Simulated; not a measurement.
**Run report: GeH6O2, molecular dynamics (part 1 of 3)**

System: GeH6O2.
Method: RHF/def2-SVPD.

It belongs to a series of runs on one base structure; here: dynamics from the highest image of the converged band. Figures and captions count atoms from 1; the log counts them from 0 in places.

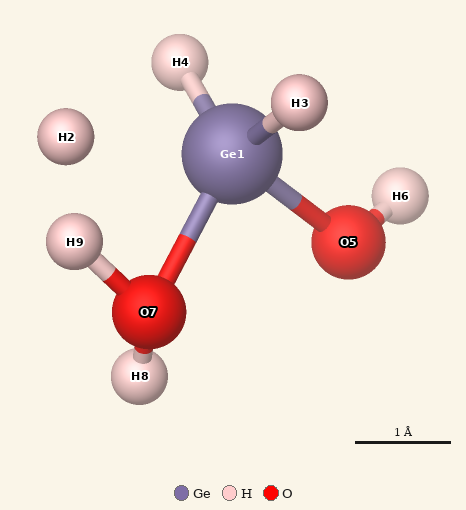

*The starting structure (ball-and-stick view, seen at a tilt; atoms are numbered from 1 in the order of the input). Sticks mark near contacts.*

Bond lengths as drawn: Ge–H 1.52 to 1.53 Å, Ge–O 1.80 to 1.92 Å and H–O 0.94 to 1.13 Å.

## Input file
```yaml
crystal:
  periodic: [false, false, false]
  atoms:
    - { symbol: Ge, position_ang: [-0.111375, -0.351709, 0.062377] }
    - { symbol: H, position_ang: [0.897389, 0.323451, 1.616986] }
    - { symbol: H, position_ang: [0.848564, 0.339318, -0.890348] }
    - { symbol: H, position_ang: [-1.300299, 0.414531, 0.635522] }
    - { symbol: O, position_ang: [-0.911549, -1.667873, -0.87101] }
    - { symbol: H, position_ang: [-1.670223, -1.431063, -1.376876] }
    - { symbol: O, position_ang: [0.79431, -1.70696, 1.077456] }
    - { symbol: H, position_ang: [0.351267, -2.494284, 1.367691] }
    - { symbol: H, position_ang: [1.006814, -0.789112, 1.699303] }
basis:
  gaussian: { orbitals: def2-SVPD }
hamiltonian:
  xc: hf
md:
  timestep: 0.5
  n_steps: 98
  ensemble: nve
  temperature: 300.0
  initial_velocities: maxwell_boltzmann
  seed: 2994
```

Run on 2 threads of Intel Xeon @ 2.50GHz (Skylake/Cascade Lake), 32 GiB of memory available, shared host.

Command:
```bash
dft run input.yaml --threads 2 --pin off --max-ram 3072MiB --backend cpu --events-out ev --progress --plain --runs-dir out
```

## The program's output
```
Engine: dft, x86_64-unknown-linux-gnu
Functional definition: HF
  exchange = exact_x
  correlation = 0
1342 factors; integrals over basis functions are off by at most 3.1e-4 eV
mean field evaluation 1: about -60626.6194 eV, gradient 4.6e1 eV
mean field evaluation 2: about -60626.6441 eV, gradient 4.6e1 eV
mean field evaluation 4: about -60630.5643 eV, gradient 2.8e0 eV
mean field evaluation 8: about -60630.5954 eV, gradient 1.7e-1 eV
mean field -60630.59552999 eV, -2228.1332888333 hartree, gradient 1.9e-5 eV, S^2 0.000000; 0 other end points of the search recorded, 0 dependent functions left out
the calculation of the forces begins
reference -60630.59552999 eV, -2228.1332888333 hartree; 27, 27 occupied and 105, 105 virtual orbitals, 1342 factors
md step     0: t =     0.00 fs  T =   300.0 K  F+E_penalty+E_count = -60630.59552999 eV  E_kin = 0.271446 eV  conserved = -60630.32408399 eV  (35 SCF iters)
these checks for a lower state are left out or cut short: starts, cluster_reference, orbital_swaps, neighbouring_geometries, increment
1342 factors; integrals over basis functions are off by at most 3.1e-4 eV
mean field evaluation 16: about -60630.5819 eV, gradient 1.2e-4 eV
mean field -60630.58191599 eV, -2228.1327885281 hartree, gradient 1.3e-5 eV, S^2 0.000000; 0 other end points of the search recorded, 0 dependent functions left out
the calculation of the forces begins
reference -60630.58191599 eV, -2228.1327885281 hartree; 27, 27 occupied and 105, 105 virtual orbitals, 1342 factors
md step     1: t =     0.50 fs  T =   285.3 K  F+E_penalty+E_count = -60630.58191599 eV  E_kin = 0.258189 eV  conserved = -60630.32372737 eV  (33 SCF iters)
[... from here on the SCF iterations and repeated set-up lines of each step are left out, up to the last step ...]
md step     2: t =     1.00 fs  T =   248.0 K  F+E_penalty+E_count = -60630.54689201 eV  E_kin = 0.224420 eV  conserved = -60630.32247162 eV  (33 SCF iters)
md step     3: t =     1.50 fs  T =   208.5 K  F+E_penalty+E_count = -60630.50979085 eV  E_kin = 0.188635 eV  conserved = -60630.32115546 eV  (34 SCF iters)
md step     4: t =     2.00 fs  T =   187.2 K  F+E_penalty+E_count = -60630.49024912 eV  E_kin = 0.169349 eV  conserved = -60630.32090034 eV  (34 SCF iters)
md step     5: t =     2.50 fs  T =   188.2 K  F+E_penalty+E_count = -60630.49213558 eV  E_kin = 0.170285 eV  conserved = -60630.32185040 eV  (34 SCF iters)
md step     6: t =     3.00 fs  T =   197.3 K  F+E_penalty+E_count = -60630.50149258 eV  E_kin = 0.178486 eV  conserved = -60630.32300658 eV  (33 SCF iters)
md step     7: t =     3.50 fs  T =   195.9 K  F+E_penalty+E_count = -60630.50071630 eV  E_kin = 0.177296 eV  conserved = -60630.32342061 eV  (33 SCF iters)
md step     8: t =     4.00 fs  T =   176.6 K  F+E_penalty+E_count = -60630.48274104 eV  E_kin = 0.159761 eV  conserved = -60630.32297957 eV  (33 SCF iters)
md step     9: t =     4.50 fs  T =   145.2 K  F+E_penalty+E_count = -60630.45352751 eV  E_kin = 0.131394 eV  conserved = -60630.32213333 eV  (33 SCF iters)
md step    10: t =     5.00 fs  T =   115.4 K  F+E_penalty+E_count = -60630.42575886 eV  E_kin = 0.104388 eV  conserved = -60630.32137049 eV  (34 SCF iters)
md step    11: t =     5.50 fs  T =    99.8 K  F+E_penalty+E_count = -60630.41126863 eV  E_kin = 0.090279 eV  conserved = -60630.32098963 eV  (35 SCF iters)
md step    12: t =     6.00 fs  T =   105.0 K  F+E_penalty+E_count = -60630.41607017 eV  E_kin = 0.094962 eV  conserved = -60630.32110773 eV  (33 SCF iters)
md step    13: t =     6.50 fs  T =   128.9 K  F+E_penalty+E_count = -60630.43830223 eV  E_kin = 0.116595 eV  conserved = -60630.32170725 eV  (35 SCF iters)
md step    14: t =     7.00 fs  T =   161.3 K  F+E_penalty+E_count = -60630.46854561 eV  E_kin = 0.145916 eV  conserved = -60630.32262991 eV  (35 SCF iters)
md step    15: t =     7.50 fs  T =   186.9 K  F+E_penalty+E_count = -60630.49261592 eV  E_kin = 0.169099 eV  conserved = -60630.32351652 eV  (34 SCF iters)
md step    16: t =     8.00 fs  T =   192.0 K  F+E_penalty+E_count = -60630.49751331 eV  E_kin = 0.173700 eV  conserved = -60630.32381294 eV  (34 SCF iters)
md step    17: t =     8.50 fs  T =   173.4 K  F+E_penalty+E_count = -60630.47995168 eV  E_kin = 0.156895 eV  conserved = -60630.32305696 eV  (34 SCF iters)
md step    18: t =     9.00 fs  T =   145.0 K  F+E_penalty+E_count = -60630.45269778 eV  E_kin = 0.131228 eV  conserved = -60630.32147027 eV  (33 SCF iters)
md step    19: t =     9.50 fs  T =   132.8 K  F+E_penalty+E_count = -60630.44032979 eV  E_kin = 0.120163 eV  conserved = -60630.32016682 eV  (34 SCF iters)
md step    20: t =    10.00 fs  T =   157.5 K  F+E_penalty+E_count = -60630.46262578 eV  E_kin = 0.142471 eV  conserved = -60630.32015521 eV  (35 SCF iters)
md step    21: t =    10.50 fs  T =   220.0 K  F+E_penalty+E_count = -60630.52020526 eV  E_kin = 0.199074 eV  conserved = -60630.32113124 eV  (34 SCF iters)
md step    22: t =    11.00 fs  T =   306.0 K  F+E_penalty+E_count = -60630.59880049 eV  E_kin = 0.276872 eV  conserved = -60630.32192867 eV  (34 SCF iters)
md step    23: t =    11.50 fs  T =   402.5 K  F+E_penalty+E_count = -60630.68610725 eV  E_kin = 0.364173 eV  conserved = -60630.32193418 eV  (32 SCF iters)
md step    24: t =    12.00 fs  T =   508.4 K  F+E_penalty+E_count = -60630.78159140 eV  E_kin = 0.460025 eV  conserved = -60630.32156656 eV  (32 SCF iters)
md step    25: t =    12.50 fs  T =   629.5 K  F+E_penalty+E_count = -60630.89140995 eV  E_kin = 0.569606 eV  conserved = -60630.32180377 eV  (33 SCF iters)
md step    26: t =    13.00 fs  T =   763.9 K  F+E_penalty+E_count = -60631.01470310 eV  E_kin = 0.691182 eV  conserved = -60630.32352065 eV  (32 SCF iters)
md step    27: t =    13.50 fs  T =   890.0 K  F+E_penalty+E_count = -60631.13185446 eV  E_kin = 0.805319 eV  conserved = -60630.32653591 eV  (32 SCF iters)
md step    28: t =    14.00 fs  T =   974.2 K  F+E_penalty+E_count = -60631.20967153 eV  E_kin = 0.881452 eV  conserved = -60630.32821925 eV  (33 SCF iters)
md step    29: t =    14.50 fs  T =  1012.6 K  F+E_penalty+E_count = -60631.24075383 eV  E_kin = 0.916237 eV  conserved = -60630.32451692 eV  (32 SCF iters)
md step    30: t =    15.00 fs  T =  1076.1 K  F+E_penalty+E_count = -60631.29198396 eV  E_kin = 0.973677 eV  conserved = -60630.31830718 eV  (33 SCF iters)
md step    31: t =    15.50 fs  T =  1249.5 K  F+E_penalty+E_count = -60631.45106974 eV  E_kin = 1.130540 eV  conserved = -60630.32052966 eV  (34 SCF iters)
md step    32: t =    16.00 fs  T =  1499.0 K  F+E_penalty+E_count = -60631.68518336 eV  E_kin = 1.356280 eV  conserved = -60630.32890332 eV  (33 SCF iters)
md step    33: t =    16.50 fs  T =  1702.0 K  F+E_penalty+E_count = -60631.87187064 eV  E_kin = 1.539979 eV  conserved = -60630.33189139 eV  (33 SCF iters)
md step    34: t =    17.00 fs  T =  1797.3 K  F+E_penalty+E_count = -60631.95487590 eV  E_kin = 1.626234 eV  conserved = -60630.32864210 eV  (32 SCF iters)
md step    35: t =    17.50 fs  T =  1819.2 K  F+E_penalty+E_count = -60631.97037149 eV  E_kin = 1.646034 eV  conserved = -60630.32433777 eV  (33 SCF iters)
md step    36: t =    18.00 fs  T =  1830.0 K  F+E_penalty+E_count = -60631.97783645 eV  E_kin = 1.655840 eV  conserved = -60630.32199634 eV  (33 SCF iters)
md step    37: t =    18.50 fs  T =  1868.8 K  F+E_penalty+E_count = -60632.01243021 eV  E_kin = 1.690948 eV  conserved = -60630.32148184 eV  (33 SCF iters)
md step    38: t =    19.00 fs  T =  1946.3 K  F+E_penalty+E_count = -60632.08271282 eV  E_kin = 1.761080 eV  conserved = -60630.32163317 eV  (33 SCF iters)
md step    39: t =    19.50 fs  T =  2059.8 K  F+E_penalty+E_count = -60632.18580015 eV  E_kin = 1.863770 eV  conserved = -60630.32203050 eV  (32 SCF iters)
md step    40: t =    20.00 fs  T =  2200.0 K  F+E_penalty+E_count = -60632.31380902 eV  E_kin = 1.990629 eV  conserved = -60630.32317968 eV  (33 SCF iters)
md step    41: t =    20.50 fs  T =  2344.9 K  F+E_penalty+E_count = -60632.44750573 eV  E_kin = 2.121756 eV  conserved = -60630.32575017 eV  (32 SCF iters)
md step    42: t =    21.00 fs  T =  2452.6 K  F+E_penalty+E_count = -60632.54849667 eV  E_kin = 2.219141 eV  conserved = -60630.32935529 eV  (35 SCF iters)
md step    43: t =    21.50 fs  T =  2473.8 K  F+E_penalty+E_count = -60632.56925326 eV  E_kin = 2.238359 eV  conserved = -60630.33089443 eV  (33 SCF iters)
md step    44: t =    22.00 fs  T =  2405.6 K  F+E_penalty+E_count = -60632.50216269 eV  E_kin = 2.176642 eV  conserved = -60630.32552044 eV  (33 SCF iters)
md step    45: t =    22.50 fs  T =  2345.6 K  F+E_penalty+E_count = -60632.43924427 eV  E_kin = 2.122387 eV  conserved = -60630.31685741 eV  (34 SCF iters)
md step    46: t =    23.00 fs  T =  2413.8 K  F+E_penalty+E_count = -60632.50317328 eV  E_kin = 2.184083 eV  conserved = -60630.31908996 eV  (34 SCF iters)
md step    47: t =    23.50 fs  T =  2578.1 K  F+E_penalty+E_count = -60632.66202695 eV  E_kin = 2.332697 eV  conserved = -60630.32932973 eV  (33 SCF iters)
md step    48: t =    24.00 fs  T =  2689.5 K  F+E_penalty+E_count = -60632.76665051 eV  E_kin = 2.433509 eV  conserved = -60630.33314144 eV  (32 SCF iters)
md step    49: t =    24.50 fs  T =  2671.3 K  F+E_penalty+E_count = -60632.74645157 eV  E_kin = 2.417007 eV  conserved = -60630.32944496 eV  (33 SCF iters)
md step    50: t =    25.00 fs  T =  2564.0 K  F+E_penalty+E_count = -60632.64390493 eV  E_kin = 2.319990 eV  conserved = -60630.32391460 eV  (33 SCF iters)
md step    51: t =    25.50 fs  T =  2450.7 K  F+E_penalty+E_count = -60632.53773119 eV  E_kin = 2.217398 eV  conserved = -60630.32033341 eV  (33 SCF iters)
md step    52: t =    26.00 fs  T =  2390.4 K  F+E_penalty+E_count = -60632.48244727 eV  E_kin = 2.162905 eV  conserved = -60630.31954195 eV  (34 SCF iters)
md step    53: t =    26.50 fs  T =  2399.6 K  F+E_penalty+E_count = -60632.49169035 eV  E_kin = 2.171181 eV  conserved = -60630.32050972 eV  (34 SCF iters)
md step    54: t =    27.00 fs  T =  2463.4 K  F+E_penalty+E_count = -60632.55102983 eV  E_kin = 2.228945 eV  conserved = -60630.32208451 eV  (34 SCF iters)
md step    55: t =    27.50 fs  T =  2553.6 K  F+E_penalty+E_count = -60632.63469085 eV  E_kin = 2.310591 eV  conserved = -60630.32410029 eV  (32 SCF iters)
md step    56: t =    28.00 fs  T =  2633.4 K  F+E_penalty+E_count = -60632.70969349 eV  E_kin = 2.382709 eV  conserved = -60630.32698441 eV  (33 SCF iters)
md step    57: t =    28.50 fs  T =  2655.3 K  F+E_penalty+E_count = -60632.73281509 eV  E_kin = 2.402607 eV  conserved = -60630.33020840 eV  (32 SCF iters)
md step    58: t =    29.00 fs  T =  2578.5 K  F+E_penalty+E_count = -60632.66344889 eV  E_kin = 2.333050 eV  conserved = -60630.33039925 eV  (32 SCF iters)
md step    59: t =    29.50 fs  T =  2422.6 K  F+E_penalty+E_count = -60632.51533068 eV  E_kin = 2.192045 eV  conserved = -60630.32328602 eV  (33 SCF iters)
md step    60: t =    30.00 fs  T =  2309.2 K  F+E_penalty+E_count = -60632.40437524 eV  E_kin = 2.089432 eV  conserved = -60630.31494311 eV  (32 SCF iters)
md step    61: t =    30.50 fs  T =  2352.6 K  F+E_penalty+E_count = -60632.44773416 eV  E_kin = 2.128641 eV  conserved = -60630.31909332 eV  (33 SCF iters)
md step    62: t =    31.00 fs  T =  2495.3 K  F+E_penalty+E_count = -60632.58723966 eV  E_kin = 2.257823 eV  conserved = -60630.32941619 eV  (32 SCF iters)
md step    63: t =    31.50 fs  T =  2582.5 K  F+E_penalty+E_count = -60632.66937507 eV  E_kin = 2.336709 eV  conserved = -60630.33266561 eV  (23 SCF iters)
md step    64: t =    32.00 fs  T =  2543.3 K  F+E_penalty+E_count = -60632.63044230 eV  E_kin = 2.301231 eV  conserved = -60630.32921145 eV  (30 SCF iters)
md step    65: t =    32.50 fs  T =  2417.3 K  F+E_penalty+E_count = -60632.51110798 eV  E_kin = 2.187198 eV  conserved = -60630.32391031 eV  (23 SCF iters)
md step    66: t =    33.00 fs  T =  2286.3 K  F+E_penalty+E_count = -60632.38848549 eV  E_kin = 2.068706 eV  conserved = -60630.31977983 eV  (22 SCF iters)
md step    67: t =    33.50 fs  T =  2218.7 K  F+E_penalty+E_count = -60632.32574367 eV  E_kin = 2.007534 eV  conserved = -60630.31820961 eV  (23 SCF iters)
md step    68: t =    34.00 fs  T =  2242.2 K  F+E_penalty+E_count = -60632.34794334 eV  E_kin = 2.028790 eV  conserved = -60630.31915324 eV  (34 SCF iters)
md step    69: t =    34.50 fs  T =  2342.6 K  F+E_penalty+E_count = -60632.44121627 eV  E_kin = 2.119670 eV  conserved = -60630.32154581 eV  (34 SCF iters)
md step    70: t =    35.00 fs  T =  2479.2 K  F+E_penalty+E_count = -60632.56783360 eV  E_kin = 2.243261 eV  conserved = -60630.32457289 eV  (33 SCF iters)
md step    71: t =    35.50 fs  T =  2598.9 K  F+E_penalty+E_count = -60632.67958678 eV  E_kin = 2.351498 eV  conserved = -60630.32808844 eV  (32 SCF iters)
md step    72: t =    36.00 fs  T =  2644.6 K  F+E_penalty+E_count = -60632.72401662 eV  E_kin = 2.392847 eV  conserved = -60630.33117004 eV  (33 SCF iters)
md step    73: t =    36.50 fs  T =  2579.3 K  F+E_penalty+E_count = -60632.66393598 eV  E_kin = 2.333832 eV  conserved = -60630.33010363 eV  (33 SCF iters)
md step    74: t =    37.00 fs  T =  2443.5 K  F+E_penalty+E_count = -60632.53249185 eV  E_kin = 2.210945 eV  conserved = -60630.32154647 eV  (32 SCF iters)
md step    75: t =    37.50 fs  T =  2376.1 K  F+E_penalty+E_count = -60632.46419156 eV  E_kin = 2.149950 eV  conserved = -60630.31424204 eV  (34 SCF iters)
md step    76: t =    38.00 fs  T =  2476.2 K  F+E_penalty+E_count = -60632.56084656 eV  E_kin = 2.240499 eV  conserved = -60630.32034759 eV  (34 SCF iters)
md step    77: t =    38.50 fs  T =  2660.2 K  F+E_penalty+E_count = -60632.73713746 eV  E_kin = 2.406981 eV  conserved = -60630.33015668 eV  (33 SCF iters)
md step    78: t =    39.00 fs  T =  2775.0 K  F+E_penalty+E_count = -60632.84330652 eV  E_kin = 2.510867 eV  conserved = -60630.33243924 eV  (32 SCF iters)
md step    79: t =    39.50 fs  T =  2762.4 K  F+E_penalty+E_count = -60632.82868213 eV  E_kin = 2.499514 eV  conserved = -60630.32916795 eV  (33 SCF iters)
md step    80: t =    40.00 fs  T =  2661.3 K  F+E_penalty+E_count = -60632.73253193 eV  E_kin = 2.408005 eV  conserved = -60630.32452667 eV  (33 SCF iters)
md step    81: t =    40.50 fs  T =  2545.3 K  F+E_penalty+E_count = -60632.62356077 eV  E_kin = 2.303056 eV  conserved = -60630.32050459 eV  (32 SCF iters)
md step    82: t =    41.00 fs  T =  2481.9 K  F+E_penalty+E_count = -60632.56401113 eV  E_kin = 2.245691 eV  conserved = -60630.31832060 eV  (33 SCF iters)
md step    83: t =    41.50 fs  T =  2507.8 K  F+E_penalty+E_count = -60632.58787027 eV  E_kin = 2.269105 eV  conserved = -60630.31876532 eV  (34 SCF iters)
md step    84: t =    42.00 fs  T =  2615.9 K  F+E_penalty+E_count = -60632.68840499 eV  E_kin = 2.366920 eV  conserved = -60630.32148518 eV  (34 SCF iters)
md step    85: t =    42.50 fs  T =  2760.5 K  F+E_penalty+E_count = -60632.82318750 eV  E_kin = 2.497778 eV  conserved = -60630.32540994 eV  (33 SCF iters)
md step    86: t =    43.00 fs  T =  2874.9 K  F+E_penalty+E_count = -60632.93089069 eV  E_kin = 2.601258 eV  conserved = -60630.32963261 eV  (32 SCF iters)
md step    87: t =    43.50 fs  T =  2891.8 K  F+E_penalty+E_count = -60632.94903848 eV  E_kin = 2.616540 eV  conserved = -60630.33249801 eV  (33 SCF iters)
md step    88: t =    44.00 fs  T =  2779.6 K  F+E_penalty+E_count = -60632.84491734 eV  E_kin = 2.515016 eV  conserved = -60630.32990154 eV  (32 SCF iters)
md step    89: t =    44.50 fs  T =  2601.9 K  F+E_penalty+E_count = -60632.67423878 eV  E_kin = 2.354272 eV  conserved = -60630.31996658 eV  (33 SCF iters)
md step    90: t =    45.00 fs  T =  2513.5 K  F+E_penalty+E_count = -60632.58842363 eV  E_kin = 2.274307 eV  conserved = -60630.31411644 eV  (34 SCF iters)
md step    91: t =    45.50 fs  T =  2594.2 K  F+E_penalty+E_count = -60632.66905373 eV  E_kin = 2.347328 eV  conserved = -60630.32172530 eV  (34 SCF iters)
md step    92: t =    46.00 fs  T =  2740.2 K  F+E_penalty+E_count = -60632.80970591 eV  E_kin = 2.479383 eV  conserved = -60630.33032336 eV  (33 SCF iters)
md step    93: t =    46.50 fs  T =  2811.1 K  F+E_penalty+E_count = -60632.87482946 eV  E_kin = 2.543504 eV  conserved = -60630.33132576 eV  (32 SCF iters)
md step    94: t =    47.00 fs  T =  2767.7 K  F+E_penalty+E_count = -60632.83239132 eV  E_kin = 2.504310 eV  conserved = -60630.32808124 eV  (32 SCF iters)
md step    95: t =    47.50 fs  T =  2650.6 K  F+E_penalty+E_count = -60632.72249943 eV  E_kin = 2.398276 eV  conserved = -60630.32422300 eV  (33 SCF iters)
md step    96: t =    48.00 fs  T =  2522.2 K  F+E_penalty+E_count = -60632.60296124 eV  E_kin = 2.282118 eV  conserved = -60630.32084360 eV  (32 SCF iters)
md step    97: t =    48.50 fs  T =  2440.6 K  F+E_penalty+E_count = -60632.52687441 eV  E_kin = 2.208344 eV  conserved = -60630.31853064 eV  (34 SCF iters)
these checks for a lower state are left out or cut short: starts, cluster_reference, orbital_swaps, neighbouring_geometries, increment
1338 factors; integrals over basis functions are off by at most 4.3e-4 eV
mean field evaluation 736: about -60632.5301 eV, gradient 1.6e-3 eV
mean field -60632.53012129 eV, -2228.2043837526 hartree, gradient 1.9e-5 eV, S^2 0.000000; 0 other end points of the search recorded, 0 dependent functions left out
the calculation of the forces begins
reference -60632.53012129 eV, -2228.2043837526 hartree; 27, 27 occupied and 105, 105 virtual orbitals, 1338 factors
1338 factors; integrals over basis functions are off by at most 4.3e-4 eV
mean field -60632.53012129 eV, -2228.2043837526 hartree, gradient 1.9e-5 eV, S^2 0.000000; 1 other end points of the search recorded, 0 dependent functions left out
the calculation of the forces begins
reference -60632.53012129 eV, -2228.2043837526 hartree; 27, 27 occupied and 105, 105 virtual orbitals, 1338 factors
md step    98: t =    49.00 fs  T =  2444.5 K  F+E_penalty+E_count = -60632.53012129 eV  E_kin = 2.211824 eV  conserved = -60630.31829750 eV  (36 SCF iters)
```

The run behind this (9 atoms in its input) needed 4.9 min on 2 threads of Intel Xeon Platinum 8259CL (Skylake/Cascade Lake). The machine was shared with other jobs. The program was a development build.
